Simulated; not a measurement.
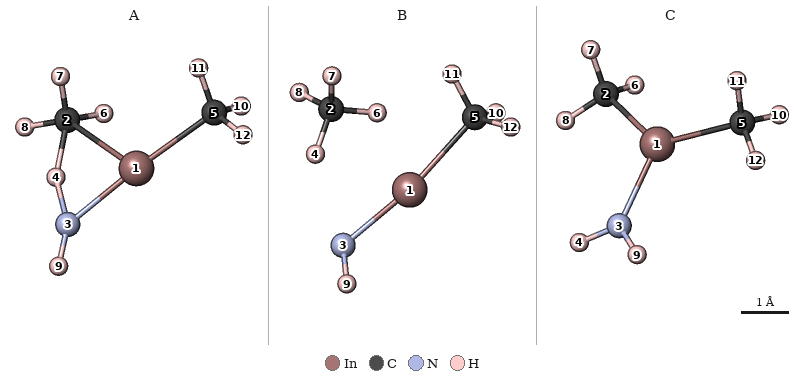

Three geometries of C2H8InN: a saddle point and the two minima that it joins, in shuffled order. Style: ball-and-stick. Shown at a tilt. Sticks join atoms that are closer than about 1.2 times the sum of their covalent radii (a little more with hydrogen).

Stationary points at PBE0-D4/def2-TZVP, single-point energies with CCSD(T)/CBS (def2-TZVPP where no basis is named). The energies are electronic, without zero-point or thermal terms, and both ends are the minima reached downhill from the saddle, with any fragments still in contact. CCSD(T)/CBS stands for a frozen-core estimate: MP2 correlation extrapolated from def2-TZVPP and def2-QZVPP, CCSD(T) minus MP2 from the smaller set. Elements past krypton carry the basis set's effective core potentials.

Which frame is the transition state, what reaction does it lead through, and what barrier is to be expected?

Answer. Frame A is the saddle point. Counted by bonded pieces, C holds C₂H₈InN and B holds CH₄ + CH₄InN. From C over the saddle to B, a bond forms: C2–H4 (3.66 → 1.40 → 1.09 Å). Bonds break: In1–C2 (2.15 → 2.51 → 3.34 Å), N3–H4 (1.01 → 1.34 → 2.65 Å). The saddle has one imaginary mode, 1694i cm⁻¹. With CCSD(T)/CBS the barrier is 3.02 eV from C and 1.31 eV from B, and B lies 1.71 eV above C.

Cost: 3 of the runs behind this (PBE0-D4/def2-TZVP vibrational analysis; inputs of 12 atoms) took 77 to 82 s of wall time each, on 8 threads of Arm Neoverse V2. Launch command: `dft run in.yaml --threads 8 --pin off --events-out ev --progress --plain --max-ram 19148MiB`. The hosts were shared with other jobs. The program was a development build.
